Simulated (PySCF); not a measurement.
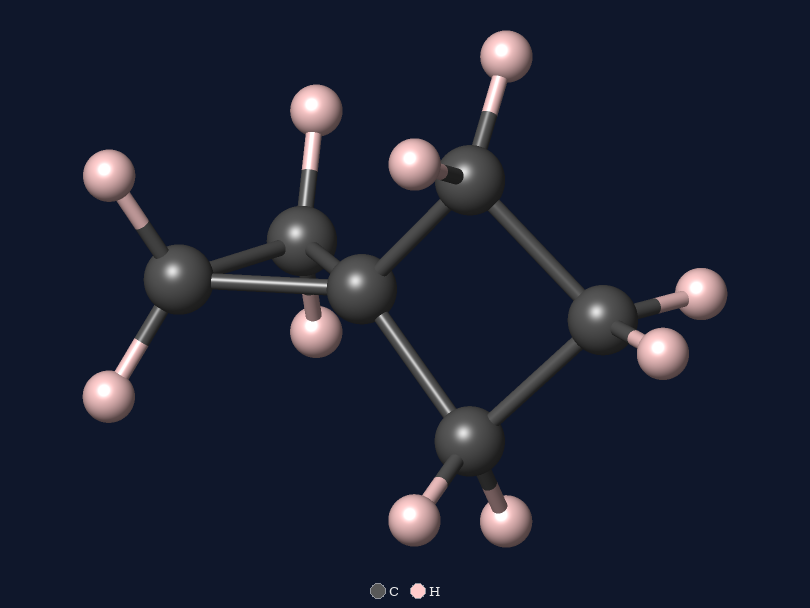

Simulated data, not a measurement (program: PySCF).

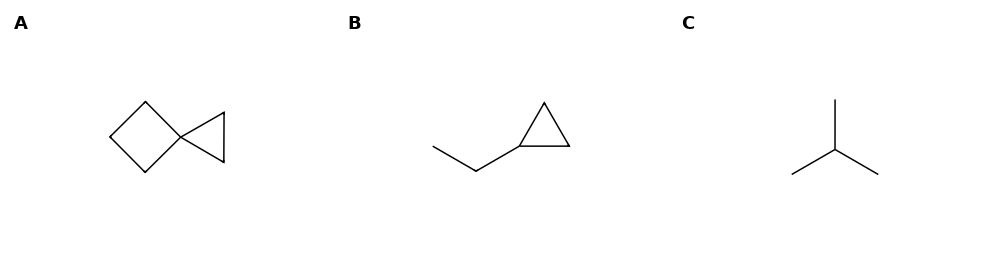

Question: The first picture shows one of the molecules drawn in the second. Which?

Answer: A, `C1CC2(C1)CC2`.

Time and hardware: 3 timed runs behind this (inputs of 14 to 16 atoms) took 12 to 80 s of wall time each, on one thread of Arm Neoverse V2. The hosts were shared with other jobs, which can slow a run.
